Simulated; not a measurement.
# Layer-resolved density of states of Te/Al(111)

The density of states of Te/Al(111), projected onto the atoms of each layer (RPBE, 6 × 6 k-points in the plane). Symbols along the top name the layers, the dashed line is the Fermi level. The brightest or darkest 1 % of values share one colour.

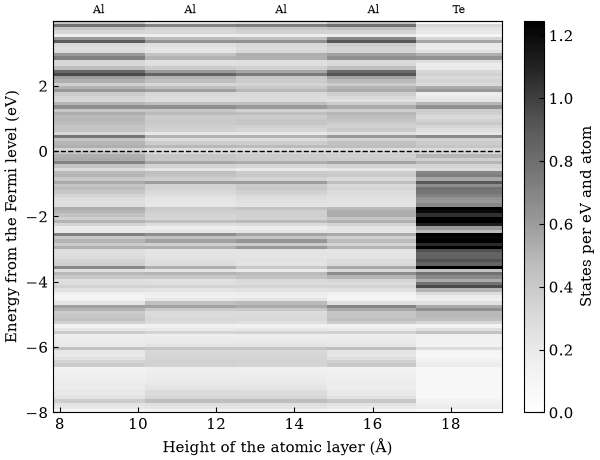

Within 1 eV of the Fermi level the Al layer at 9.0 Å has the most states, 0.48 per eV and atom, and the Al layers at 11.3, 13.7 and 16.0 Å the fewest, 0.38. There is one Te atom to 28.4 Å² of surface. Te sits on the upper face alone, in fcc hollows; whether it would rather sit elsewhere isn't told here. The lower face is bare. Spin–orbit coupling is left out.

Unless a measurement is named, the values are calculated.

Measured cost: 48 s on 4 threads of Arm Neoverse V2, shared host (relaxation of atoms and DOS, RPBE, Al16Te, 17 atoms, k-mesh 6×6×1, cutoff 420 eV).
